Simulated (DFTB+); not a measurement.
# DFTB1 run of C3H5NS (SMILES [H]/N=C/CC=S)

Aim: the energy change on altering one bond length of C3H5NS at DFTB1, from 2 runs. 

Program for the calculation: DFTB+ 25.1.

12 further runs of the same task are left out: 1 that didn't finish, 11 set aside as unsound or not needed.

## Step 1: The molecule

C3H5NS: 10 atoms, total charge 0, spin state singlet. SMILES: `[H]/N=C/CC=S`. Geometry: relaxed at GFN2-xTB. This is one conformer, not always the lowest.

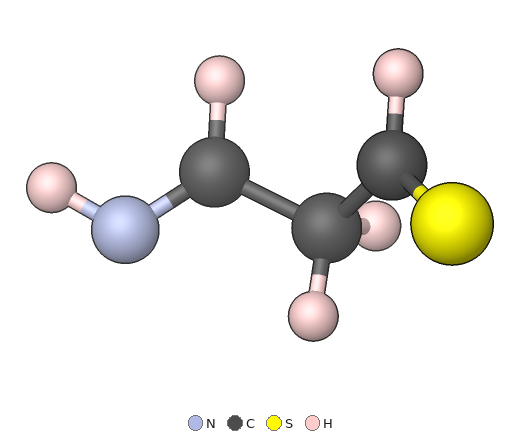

The structure, seen from a chosen angle (nitrogen light blue, carbon dark grey, sulfur yellow, hydrogen pink).

## Step 2: Energy and gradient at DFTB1

Input file mol.xyz:

```xyz
10

N     -1.668980     0.398210     1.038300
C     -0.910250    -0.288390     0.320450
C      0.570460    -0.051560     0.369890
C      1.127550     0.164340    -0.990520
S      2.118760     1.371110    -1.386750
H     -2.663250     0.197460     0.966820
H     -1.226320    -1.077190    -0.378090
H      0.787190     0.794370     1.022460
H      1.034310    -0.953790     0.787690
H      0.830540    -0.554560    -1.750250
```

Input file dftb_in.hsd:

```
Geometry = xyzFormat {
  <<< "mol.xyz"
}
Hamiltonian = DFTB {
  SCC = No
  SlaterKosterFiles = Type2FileNames {
    Prefix = "slakos/"
    Separator = ""
    Suffix = ".spl"
    LowerCaseTypeName = Yes
  }
  MaxAngularMomentum {
    N = "p"
    C = "p"
    S = "d"
    H = "s"
  }
  Filling = Fermi {
    Temperature [Kelvin] = 300
  }
}
Analysis {
  PrintForces = Yes
}
Options {
  WriteResultsTag = Yes
}
ParserOptions {
  ParserVersion = 14
}
```

Run with:

```console
$ dftb+ > run.log
```

The program printed:

```text
|  DFTB+ development version (commit: a23bfb2)

Reading input file 'dftb_in.hsd'
Parser version: 14

--------------------------------------------------------------------------------
Reading SK-files:
./slakos/nn.spl
./slakos/nc.spl
./slakos/ns.spl
./slakos/nh.spl
./slakos/cc.spl
./slakos/cs.spl
./slakos/ch.spl
./slakos/ss.spl
./slakos/sh.spl
./slakos/hh.spl
Done.

Processed input in HSD format written to 'dftb_pin.hsd'

Starting initialization...
--------------------------------------------------------------------------------
OpenMP threads:              1
Chosen random seed:          1050933547
Current stacksize:           unlimited
Mode:                        Static calculation
Self consistent charges:     No
Spin polarisation:           No
Nr. of up electrons:            14.000000
Nr. of down electrons:          14.000000
Periodic boundaries:         No
Electronic solver:           Relatively robust
Electronic temperature:              0.950045E-03 H      0.258520E-01 eV
Included shells:             N:  s, p
                             C:  s, p
                             S:  s, p, d
                             H:  s
Extra options:
                             Mulliken analysis
                             Force calculation
Force type                   original

--------------------------------------------------------------------------------

***  Geometry step: 0

Total Energy:                      -11.8045079099 H         -321.2170 eV
Extrapolated to 0K:                -11.8045079099 H         -321.2170 eV
Total Mermin free energy:          -11.8045079099 H         -321.2170 eV
Force related energy:              -11.8045079099 H         -321.2170 eV

--------------------------------------------------------------------------------
--------------------------------------------------------------------------------
--------------------------------------------------------------------------------
Missing                                +       0.00 (100.0%)       0.00 (100.0%)
Total                                  =       0.00 (100.0%)       0.00 (100.0%)
--------------------------------------------------------------------------------
```

detailed.out:

```text
Fermi distribution function

 Total charge:     0.00000000

 Atomic gross charges (e)
 Atom           Charge
    1      -0.58928576
    2       0.26170191
    3      -0.10455376
    4       0.28890380
    5      -0.50610264
    6       0.23939878
    7       0.08064534
    8       0.08600596
    9       0.14044234
   10       0.10284403

Nr. of electrons (up):     28.00000000
Atom populations (up)
 Atom       Population
    1       5.58928576
    2       3.73829809
    3       4.10455376
    4       3.71109620
    5       6.50610264
    6       0.76060122
    7       0.91935466
    8       0.91399404
    9       0.85955766
   10       0.89715597

l-shell populations (up)
 Atom Sh.   l       Population
    1   1   0       1.52418693
    1   2   1       4.06509884
    2   1   0       1.18694385
    2   2   1       2.55135424
    3   1   0       1.22339683
    3   2   1       2.88115692
    4   1   0       1.25472607
    4   2   1       2.45637013
    5   1   0       1.84017338
    5   2   1       4.60060398
    5   3   2       0.06532528
    6   1   0       0.76060122
    7   1   0       0.91935466
    8   1   0       0.91399404
    9   1   0       0.85955766
   10   1   0       0.89715597

Orbital populations (up)
 Atom Sh.   l   m       Population  Label
    1   1   0   0       1.52418693  s
    1   2   1  -1       1.47532673  p_y
    1   2   1   0       1.41684578  p_z
    1   2   1   1       1.17292633  p_x
    2   1   0   0       1.18694385  s
    2   2   1  -1       0.83726481  p_y
    2   2   1   0       0.81918181  p_z
    2   2   1   1       0.89490762  p_x
    3   1   0   0       1.22339683  s
    3   2   1  -1       0.98286388  p_y
    3   2   1   0       0.94743597  p_z
    3   2   1   1       0.95085707  p_x
    4   1   0   0       1.25472607  s
    4   2   1  -1       0.81636249  p_y
    4   2   1   0       0.91270244  p_z
    4   2   1   1       0.72730520  p_x
    5   1   0   0       1.84017338  s
    5   2   1  -1       1.36741939  p_y
    5   2   1   0       1.88773895  p_z
    5   2   1   1       1.34544563  p_x
    5   3   2  -2      -0.00476282  d_xy
    5   3   2  -1       0.02099591  d_yz
    5   3   2   0       0.00653512  d_z2
    5   3   2   1       0.01510258  d_xz
    5   3   2   2       0.02745449  d_x2-y2
    6   1   0   0       0.76060122  s
    7   1   0   0       0.91935466  s
    8   1   0   0       0.91399404  s
    9   1   0   0       0.85955766  s
   10   1   0   0       0.89715597  s

Fermi level:                        -0.1944143248 H           -5.2903 eV
Band energy:                       -12.1803296461 H         -331.4436 eV
TS:                                  0.0000000000 H            0.0000 eV
Band free energy (E-TS):           -12.1803296461 H         -331.4436 eV
Extrapolated E(0K):                -12.1803296461 H         -331.4436 eV
Output electrons (q):     28.0000000000

Energy H0:                         -12.1803296461 H         -331.4436 eV
Total Electronic energy:           -12.1803296461 H         -331.4436 eV
Repulsive energy:                    0.3758217362 H           10.2266 eV
Total energy:                      -11.8045079099 H         -321.2170 eV
Extrapolated to 0:                 -11.8045079099 H         -321.2170 eV
Total Mermin free energy:          -11.8045079099 H         -321.2170 eV
Force related energy:              -11.8045079099 H         -321.2170 eV

Non-constrained calculation

Non-SCC calculation

Total Forces
    1     -0.009937270356      0.029772644685      0.028454186165
    2      0.036528550622     -0.019650554836     -0.023667200726
    3     -0.003378050806      0.006425901815     -0.010444839005
    4     -0.013444303329     -0.013073130471      0.015007579183
    5      0.015655225299      0.019477597099     -0.004490751682
    6     -0.020447417517     -0.006116625658     -0.002733221622
    7     -0.007822025590     -0.006120488591     -0.004339450923
    8      0.004148862285      0.004096344730      0.006210330385
    9      0.003376960295     -0.005458203642      0.001744131348
   10     -0.004680530904     -0.009353485130     -0.005740763123

Maximal derivative component:        0.365286E-01 au

Dipole moment:   -0.94298095   -2.10411287    0.12950420 au
Dipole moment:   -2.39681870   -5.34812190    0.32916686 Debye
```

Run time: 0.06 s. Hardware: 1 thread of Intel Xeon 6975P-C (Granite Rapids), shared host.

## Step 3: The distorted shape

Input file dftb_in.hsd:

```
Geometry = GenFormat {
  10 C
  N C S H
     1  1     -1.171820      0.498590      1.074042
     2  2     -0.413090     -0.188010      0.356192
     3  2      1.067620      0.048820      0.405632
     4  2      1.624710      0.264720     -0.954778
     5  3      2.615920      1.471490     -1.351008
     6  4     -2.663250      0.197460      0.966820
     7  4     -0.729160     -0.976810     -0.342348
     8  4      1.284350      0.894750      1.058202
     9  4      1.531470     -0.853410      0.823432
    10  4      1.327700     -0.454180     -1.714508
}
Hamiltonian = DFTB {
  SCC = No
  SlaterKosterFiles = Type2FileNames {
    Prefix = "slakos/"
    Separator = ""
    Suffix = ".spl"
    LowerCaseTypeName = Yes
  }
  MaxAngularMomentum {
    N = "p"
    C = "p"
    S = "d"
    H = "s"
  }
  Filling = Fermi {
    Temperature [K] = 300
  }
}
Analysis {
  PrintForces = Yes
}
Options {
  WriteResultsTag = Yes
}
InputVersion = 25.1
```

Run with:

```console
$ dftb+ > dftb.out
```

The program printed:

```text
|  DFTB+ development version (commit: a23bfb2)

Reading input file 'dftb_in.hsd'
Parser version: 14

--------------------------------------------------------------------------------
Reading SK-files:
./slakos/nn.spl
./slakos/nc.spl
./slakos/ns.spl
./slakos/nh.spl
./slakos/cc.spl
./slakos/cs.spl
./slakos/ch.spl
./slakos/ss.spl
./slakos/sh.spl
./slakos/hh.spl
Done.

Processed input in HSD format written to 'dftb_pin.hsd'

Starting initialization...
--------------------------------------------------------------------------------
OpenMP threads:              1
Chosen random seed:          1050933615
Current stacksize:           unlimited
Mode:                        Static calculation
Self consistent charges:     No
Spin polarisation:           No
Nr. of up electrons:            14.000000
Nr. of down electrons:          14.000000
Periodic boundaries:         No
Electronic solver:           Relatively robust
Electronic temperature:              0.950045E-03 H      0.258520E-01 eV
Included shells:             N:  s, p
                             C:  s, p
                             S:  s, p, d
                             H:  s
Extra options:
                             Mulliken analysis
                             Force calculation
Force type                   original

--------------------------------------------------------------------------------

***  Geometry step: 0

Total Energy:                      -11.7358537588 H         -319.3488 eV
Extrapolated to 0K:                -11.7358537588 H         -319.3488 eV
Total Mermin free energy:          -11.7358537588 H         -319.3488 eV
Force related energy:              -11.7358537588 H         -319.3488 eV

--------------------------------------------------------------------------------
--------------------------------------------------------------------------------
--------------------------------------------------------------------------------
Missing                                +       0.00 (100.0%)       0.00 (100.0%)
Total                                  =       0.00 (100.0%)       0.00 (100.0%)
--------------------------------------------------------------------------------
```

detailed.out:

```text
Fermi distribution function

 Total charge:    -0.00000000

 Atomic gross charges (e)
 Atom           Charge
    1      -0.58361305
    2       0.26980294
    3      -0.07659076
    4       0.28955206
    5      -0.49970042
    6       0.16960658
    7       0.10144879
    8       0.08594751
    9       0.14073627
   10       0.10281008

Nr. of electrons (up):     28.00000000
Atom populations (up)
 Atom       Population
    1       5.58361305
    2       3.73019706
    3       4.07659076
    4       3.71044794
    5       6.49970042
    6       0.83039342
    7       0.89855121
    8       0.91405249
    9       0.85926373
   10       0.89718992

l-shell populations (up)
 Atom Sh.   l       Population
    1   1   0       1.63496090
    1   2   1       3.94865215
    2   1   0       1.18377676
    2   2   1       2.54642030
    3   1   0       1.22040263
    3   2   1       2.85618813
    4   1   0       1.25453348
    4   2   1       2.45591445
    5   1   0       1.84017348
    5   2   1       4.59442044
    5   3   2       0.06510650
    6   1   0       0.83039342
    7   1   0       0.89855121
    8   1   0       0.91405249
    9   1   0       0.85926373
   10   1   0       0.89718992

Orbital populations (up)
 Atom Sh.   l   m       Population  Label
    1   1   0   0       1.63496090  s
    1   2   1  -1       1.43716842  p_y
    1   2   1   0       1.40638732  p_z
    1   2   1   1       1.10509642  p_x
    2   1   0   0       1.18377676  s
    2   2   1  -1       0.83925299  p_y
    2   2   1   0       0.81991015  p_z
    2   2   1   1       0.88725716  p_x
    3   1   0   0       1.22040263  s
    3   2   1  -1       0.98291907  p_y
    3   2   1   0       0.94743577  p_z
    3   2   1   1       0.92583329  p_x
    4   1   0   0       1.25453348  s
    4   2   1  -1       0.81626143  p_y
    4   2   1   0       0.91123012  p_z
    4   2   1   1       0.72842291  p_x
    5   1   0   0       1.84017348  s
    5   2   1  -1       1.36532265  p_y
    5   2   1   0       1.88553465  p_z
    5   2   1   1       1.34356315  p_x
    5   3   2  -2      -0.00476872  d_xy
    5   3   2  -1       0.02077469  d_yz
    5   3   2   0       0.00644066  d_z2
    5   3   2   1       0.01505786  d_xz
    5   3   2   2       0.02760201  d_x2-y2
    6   1   0   0       0.83039342  s
    7   1   0   0       0.89855121  s
    8   1   0   0       0.91405249  s
    9   1   0   0       0.85926373  s
   10   1   0   0       0.89718992  s

Fermi level:                        -0.1949427838 H           -5.3047 eV
Band energy:                       -12.0698760937 H         -328.4380 eV
TS:                                  0.0000000000 H            0.0000 eV
Band free energy (E-TS):           -12.0698760937 H         -328.4380 eV
Extrapolated E(0K):                -12.0698760937 H         -328.4380 eV
Output electrons (q):     28.0000000000

Energy H0:                         -12.0698760937 H         -328.4380 eV
Total Electronic energy:           -12.0698760937 H         -328.4380 eV
Repulsive energy:                    0.3340223349 H            9.0892 eV
Total energy:                      -11.7358537588 H         -319.3488 eV
Extrapolated to 0:                 -11.7358537588 H         -319.3488 eV
Total Mermin free energy:          -11.7358537588 H         -319.3488 eV
Force related energy:              -11.7358537588 H         -319.3488 eV

Non-constrained calculation

Non-SCC calculation

Total Forces
    1     -0.096865594425      0.011459709701      0.021696988835
    2      0.019665569002     -0.021550340868     -0.023380422783
    3     -0.002079180702      0.008619593076     -0.008128469617
    4     -0.014043295851     -0.012604278835      0.014054216583
    5      0.015379035180      0.018942019489     -0.004091399757
    6      0.081426189802      0.011269302510      0.001427858740
    7     -0.005610410981     -0.005272335243     -0.003852641273
    8      0.004082638664      0.004047656506      0.006162972591
    9      0.002659464060     -0.005522821306      0.001848853717
   10     -0.004614414748     -0.009388505030     -0.005737957036

Maximal derivative component:        0.968656E-01 au

Dipole moment:   -0.77351700   -2.19133864   -0.00629941 au
Dipole moment:   -1.96608428   -5.56982770   -0.01601150 Debye
```

Wall time 0.06 s (1 thread of Intel Xeon 6975P-C (Granite Rapids), shared host).

## Step 4: Summary of results

Level: DFTB1.

```
                                                         quantity         value
                                        first shape: total energy  -11.80451 Eh
                                       first shape: dipole moment        5.87 D
                                         first shape: HOMO energy      -6.45 eV
                                         first shape: LUMO energy      -4.13 eV
                                       first shape: HOMO–LUMO gap       2.33 eV
                            first shape: largest force on an atom    2.456 eV/Å
                                    distorted shape: total energy  -11.73585 Eh
                                   distorted shape: dipole moment        5.91 D
                                     distorted shape: HOMO energy      -6.46 eV
                                     distorted shape: LUMO energy      -4.15 eV
                                   distorted shape: HOMO–LUMO gap       2.30 eV
                        distorted shape: largest force on an atom    5.138 eV/Å
energy change with the N1–H6 bond stretched from 1.017 to 1.525 Å      1.868 eV
```

**Reading.** With the N1–H6 bond stretched from 1.017 to 1.525 Å the energy rises by 1.87 eV (43 kcal/mol). The first shape isn't relaxed at this level, so the change isn't measured from a minimum. The largest force (first shape) is 2.46 eV/Å: the shape isn't a stationary point for this species at this level. The dipole (first shape) comes from point charges on the atoms alone, without atomic dipoles, so it is partial. The dipole (distorted shape) comes from point charges on the atoms alone, without atomic dipoles, so it is partial.
